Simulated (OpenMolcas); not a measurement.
**SiH3 (silyl radical): a chain of runs**

We compute a series of 9 runs (ROHF/6-31G, CASSCF(7,7)/6-31G, CASPT2(7,7)/6-31G, CASPT2[IPEA 0](7,7)/6-31G, SC-NEVPT2(7,7)/6-31G, PC-NEVPT2(7,7)/6-31G, MC-PDFT[tPBE](7,7)/6-31G, MRCI(7,7)/6-31G, and more) of SiH3 (silyl radical). 

Program for the calculation: OpenMolcas 26.06.

### Step 1. The structure to begin with

The species is SiH3 (4 atoms), meant as a doublet with charge 0. SMILES: `[SiH3]`. The Si1–H4 distance was set to 2.601 Å, away from the relaxed value. At this shape a bond of the SMILES string is far longer than usual.

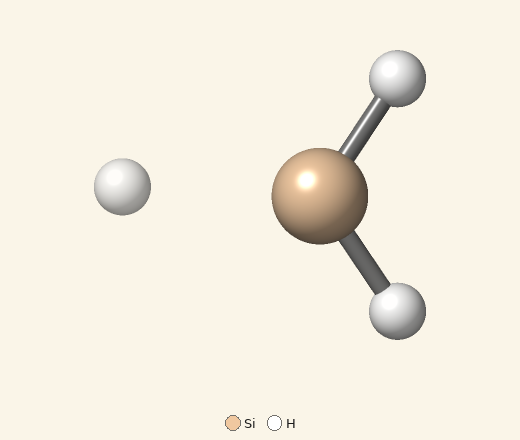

The structure, seen from a chosen angle (silicon light orange, hydrogen white).

### Step 2. The energy at ROHF/6-31G (run 1)

Contents of step1.input:

```
* H3Si Hartree-Fock

&gateway
 baslib=$CurrDir
 coord
 4
 bohr
 Si     1.86288823    -1.17073258     0.90320216
 H      2.36436486     0.13733585     3.33703713
 H      0.88435025    -3.76863357     1.32680317
 H     -1.18842986     1.44233346    -1.92750175
 basis=6-31G
 group=NoSym

&seward

&scf
 uhf
 spin=2
 prorbitals=1 1

&rasscf
 fileorb=$Project.UnaOrb
 spin=2
 nactel=1 0 0
 inactive=8
 ras2=1
 outorbitals=Canonical
 orblisting=Nothing
```

The basis set 6-31G is read from a file made from the Basis Set Exchange's data (not shown).

Run with:

```console
$ export MOLCAS_MEM=1860
$ pymolcas step1.input > step1.log
```

Standard output:

```text
--- Start Module: gateway ---
[...]
--- Stop Module: gateway /rc=_RC_ALL_IS_WELL_ ---
[...]
      Basis functions           19
[...]
--- Start Module: scf ---
[...]
       Convergence after  22 Iterations
[...]
::    Total SCF energy                               -290.4749241043
[...]
      Total spin, S                                     0.7065149076
[...]
--- Stop Module: scf /rc=_RC_ALL_IS_WELL_ ---
--- Start Module: rasscf ---
[...]
      Number of active orbitals                  1
[...]
      Spin quantum number                      0.5
[...]
      Active orbitals                            1
[...]
      Number of CSFs                             1
[...]
      Number of root(s) required                 1
[...]
      Convergence after 24 iterations
[...]
      printout of CI-coefficients larger than  0.05 for root  1
      energy=    -290.455239
      conf/sym  1     Coeff  Weight
             1  u   1.00000 1.00000
      Natural orbitals and occupation numbers for root  1
      sym 1:   1.000000
      ************************************************************************************************************************
      *                                                    Final results                                                     *
[...]
::    RASSCF root number  1 Total energy:   -290.45523876
[...]
      Total electronic charge=   17.000000
      Total            charge=   -0.000000
[...]
      Dipole Moment (debye):
      Origin of the operator (angstrom)=    0.9251   -0.5968    0.4784
                   X= -2.9861E-01               Y= -5.8079E-01               Z=  1.3483E+00           Total=  1.4982E+00
      Quadrupole Moment (debye*angstrom):
[...]
--- Stop Module: rasscf /rc=_RC_ALL_IS_WELL_ ---
[...]
```

Run time: 3.6 s. Hardware: 1 thread of Intel Xeon Platinum 8259CL at 2.50GHz (Skylake/Cascade Lake), shared host; peak memory 0.37 GiB.

### Step 3. A single-point energy at CASSCF(7,7)/6-31G (run 2)

Contents of step2.input:

```
* H3Si CASSCF
>>> EXPORT MOLCAS_PRINT=2

&GATEWAY
 BasLib=$CurrDir
 Coord
 4
 bohr
 Si     1.86288823    -1.17073258     0.90320216
 H      2.36436486     0.13733585     3.33703713
 H      0.88435025    -3.76863357     1.32680317
 H     -1.18842986     1.44233346    -1.92750175
 Basis=6-31G
 Group=NoSym

&SEWARD

&RASSCF
 FileOrb=$CurrDir/step1.RasOrb
 Spin=2
 Nactel=7 0 0
 Inactive=5
 Ras2=7
 OrbListing=Nothing
 OrbAppear=Compact
```

The basis set 6-31G is read from a file made from the Basis Set Exchange's data (not shown).

Run with:

```console
$ export MOLCAS_MEM=1860
$ pymolcas step2.input > step2.log
```

Standard output:

```text
--- Start Module: gateway ---
[...]
--- Stop Module: gateway /rc=_RC_ALL_IS_WELL_ ---
--- Start Module: seward ---
[...]
      Basis functions           19
--- Stop Module: seward /rc=_RC_ALL_IS_WELL_ ---
--- Start Module: rasscf ---
[...]
      Number of active orbitals                  7
[...]
      Spin quantum number                      0.5
[...]
      Active orbitals                            7
[...]
      Number of CSFs                           784
[...]
      Number of root(s) required                 1
[...]
      Convergence after 12 iterations
[...]
      printout of CI-coefficients larger than  0.05 for root  1
      energy=    -290.532181
      conf/sym  1111111     Coeff  Weight
             1  222u000   0.91593 0.83893
            17  2202u00   0.15408 0.02374
            53  22u0200   0.13989 0.01957
            80  220u200   0.28711 0.08243
           110  202u020   0.05810 0.00338
           115  202u002   0.06071 0.00369
[...]
      Natural orbitals and occupation numbers for root  1
      sym 1:   1.979666   1.966520   1.754461   1.004113   0.242175   0.023866   0.029199
      ************************************************************************************************************************
      *                                                    Final results                                                     *
[...]
::    RASSCF root number  1 Total energy:   -290.53218104
[...]
      Total electronic charge=   17.000000
      Total            charge=   -0.000000
[...]
      Dipole Moment (debye):
      Origin of the operator (angstrom)=    0.9251   -0.5968    0.4784
                   X=  5.7519E-01               Y= -5.0455E-01               Z=  5.5686E-01           Total=  9.4631E-01
      Quadrupole Moment (debye*angstrom):
[...]
--- Stop Module: rasscf /rc=_RC_ALL_IS_WELL_ ---
[...]
```

It took 2.6 s on 1 thread of Intel Xeon Platinum 8259CL at 2.50GHz (Skylake/Cascade Lake), shared host; peak memory 0.37 GiB.

Run 3 isn't shown in full; the table further down has it.

### Step 4. The energy at CASPT2[IPEA 0](7,7)/6-31G (run 4)

Contents of step4.input:

```
&gateway
  baslib=$CurrDir
  coord
  4
  bohr
  Si     1.86288823    -1.17073258     0.90320216
  H      2.36436486     0.13733585     3.33703713
  H      0.88435025    -3.76863357     1.32680317
  H     -1.18842986     1.44233346    -1.92750175
  basis=6-31G
  group=NoSym

&seward

&rasscf
  fileorb=$CurrDir/step2.RasOrb
  spin=2
  nactel=7 0 0
  inactive=5
  ras2=7
  orblisting=Nothing
  orbappear=Compact

&caspt2
  ipea=0
  imaginary=0.1
  frozen=5
```

The basis set 6-31G is read from a file made from the Basis Set Exchange's data (not shown).

Run with:

```console
$ export MOLCAS_MEM=1860
$ pymolcas step4.input > step4.log
```

Standard output:

```text
--- Start Module: gateway ---
[...]
--- Stop Module: gateway /rc=_RC_ALL_IS_WELL_ ---
[...]
      Basis functions           19
[...]
--- Start Module: rasscf ---
[...]
      Number of active orbitals                  7
[...]
      Spin quantum number                      0.5
[...]
      Active orbitals                            7
[...]
      Number of CSFs                           784
[...]
      Number of root(s) required                 1
[...]
      Convergence after  7 iterations
[...]
      printout of CI-coefficients larger than  0.05 for root  1
      energy=    -290.532181
      conf/sym  1111111     Coeff  Weight
             1  222u000  -0.91592 0.83892
            17  2202u00  -0.15408 0.02374
            53  22u0200  -0.13989 0.01957
            80  220u200  -0.28713 0.08244
           110  202u020  -0.05810 0.00338
           115  202u002  -0.06071 0.00369
[...]
      Natural orbitals and occupation numbers for root  1
      sym 1:   1.979663   1.966517   1.754442   1.004112   0.242194   0.023869   0.029202
      ************************************************************************************************************************
      *                                                    Final results                                                     *
[...]
::    RASSCF root number  1 Total energy:   -290.53218104
[...]
      Total electronic charge=   17.000000
      Total            charge=   -0.000000
[...]
      Dipole Moment (debye):
      Origin of the operator (angstrom)=    0.9251   -0.5968    0.4784
                   X=  5.7511E-01               Y= -5.0441E-01               Z=  5.5665E-01           Total=  9.4607E-01
      Quadrupole Moment (debye*angstrom):
[...]
--- Stop Module: rasscf /rc=_RC_ALL_IS_WELL_ ---
--- Start Module: caspt2 ---
[...]
 ###    WARNING: User changed nr of frozen orbitals.                         ###
 ###############################################################################
[...]
      E2 (Variational):          -0.0150749169
      Total energy:            -290.5472559552
[...]
      Reference weight:           0.99015
[...]
::    CASPT2 Root  1     Total energy:   -290.54725596
[...]
--- Stop Module: caspt2 /rc=_RC_ALL_IS_WELL_ ---
[...]
```

Wall time 2.6 s (1 thread of Intel Xeon Platinum 8259CL at 2.50GHz (Skylake/Cascade Lake), shared host); peak memory 0.37 GiB.

Runs 5 to 8 aren't shown in full; the table further down has their settings and results.

### Step 5. The energy at MRACPF(7,7)/6-31G (run 9)

Contents of step9.input:

```
>>> EXPORT MOLCAS_PRINT=2
&GATEWAY
BasLib
$CurrDir
Coord
4
bohr
Si     1.86288823    -1.17073258     0.90320216
H      2.36436486     0.13733585     3.33703713
H      0.88435025    -3.76863357     1.32680317
H     -1.18842986     1.44233346    -1.92750175
Basis
6-31G
Group
NoSym
&SEWARD
&RASSCF
FileOrb
$CurrDir/step2.RasOrb
Spin
2
Nactel
7 0 0
Inactive
5
Ras2
7
OrbListing
Nothing
OrbAppear
Compact
&MOTRA
LumOrb
Frozen
5
&GUGA
Electrons
7
Spin
2
Inactive
0
Active
7
CIAll
1
&MRCI
ACPF
```

The basis set 6-31G is read from a file made from the Basis Set Exchange's data (not shown).

Run with:

```console
$ export MOLCAS_MEM=1860
$ pymolcas step9.input > step9.log
```

Standard output:

```text
--- Start Module: gateway ---
[...]
--- Stop Module: gateway /rc=_RC_ALL_IS_WELL_ ---
[...]
      Basis functions           19
[...]
      Number of active orbitals                  7
[...]
      Spin quantum number                      0.5
[...]
      Active orbitals                            7
[...]
      Number of CSFs                           784
[...]
      Number of root(s) required                 1
[...]
      Convergence after  7 iterations
[...]
      printout of CI-coefficients larger than  0.05 for root  1
      energy=    -290.532181
      conf/sym  1111111     Coeff  Weight
             1  222u000  -0.91592 0.83892
            17  2202u00  -0.15408 0.02374
            53  22u0200  -0.13989 0.01957
            80  220u200  -0.28713 0.08244
           110  202u020  -0.05810 0.00338
           115  202u002  -0.06071 0.00369
[...]
      Natural orbitals and occupation numbers for root  1
      sym 1:   1.979663   1.966517   1.754442   1.004112   0.242194   0.023869   0.029202
      ************************************************************************************************************************
      *                                                    Final results                                                     *
[...]
::    RASSCF root number  1 Total energy:   -290.53218104
[...]
      Dipole Moment (debye):
      Origin of the operator (angstrom)=    0.9251   -0.5968    0.4784
                   X=  5.7511E-01               Y= -5.0441E-01               Z=  5.5665E-01           Total=  9.4607E-01
      Quadrupole Moment (debye*angstrom):
[...]
      *** WARNING: Default frozen orbitals is overwritten by user input.
      *** Default values:   2
[...]
--- Start Module: guga ---
[...]
--- Stop Module: guga /rc=_RC_ALL_IS_WELL_ ---
--- Start Module: mrci ---
[...]
       USE THE DEFAULT ACPF G-VALUE GFAC=  0.28571428571428570
[...]
      Total electronic charge=   17.000000
      Total            charge=    0.000000
[...]
  ACPF State   1     Total energy:   -290.55084147
[...]
--- Stop Module: mrci /rc=_RC_ALL_IS_WELL_ ---
[...]
```

Wall time 7.5 s (1 thread of Intel Xeon Platinum 8259CL at 2.50GHz (Skylake/Cascade Lake), shared host); peak memory 0.37 GiB.

### Step 6. All runs side by side

| run | level | active rule | inactive | energy (Eh) | dipole moment (D) of the reference | wall time |
| --- | --- | --- | --- | --- | --- | --- |
| 1 | ROHF/6-31G | – | – | -290.455239 | 1.50 | 3.6 s |
| 2 | CASSCF(7,7)/6-31G | full valence | 5 | -290.532181 | 0.95 | 2.6 s |
| 3 | CASPT2(7,7)/6-31G | full valence | 5 | -290.546370 | 0.95 | 2.7 s |
| 4 | CASPT2[IPEA 0](7,7)/6-31G | full valence | 5 | -290.547256 | 0.95 | 2.6 s |
| 5 | SC-NEVPT2(7,7)/6-31G | full valence | 5 | -290.544987 | 0.95 | 2.8 s |
| 6 | PC-NEVPT2(7,7)/6-31G | full valence | 5 | -290.545342 | 0.95 | 2.8 s |
| 7 | MC-PDFT[tPBE](7,7)/6-31G | full valence | 5 | -290.922818 | 0.95 | 2.9 s |
| 8 | MRCI(7,7)/6-31G | full valence | 5 | -290.550644 | 0.95 | 7.8 s |
| 9 | MRACPF(7,7)/6-31G | full valence | 5 | -290.550841 | 0.95 | 7.5 s |

### Step 7. Results

| quantity | value |
| --- | --- |
| run 9, MRACPF(7,7)/6-31G: total energy | -290.55084 Eh |
| run 9, MRACPF(7,7)/6-31G: dipole moment (CASSCF density) | 0.95 D |

Below the ROHF energy at the same shape and in the same basis (6-31G): CASSCF(7,7) -76.9 mEh; CASPT2(7,7) -91.1 mEh; CASPT2[IPEA 0](7,7) -92.0 mEh; SC-NEVPT2(7,7) -89.7 mEh; PC-NEVPT2(7,7) -90.1 mEh; MRCI(7,7) -95.4 mEh. Active-space methods hold only the correlation inside their space unless a perturbation or CI step follows. All runs together took 35 s, the longest 7.8 s.
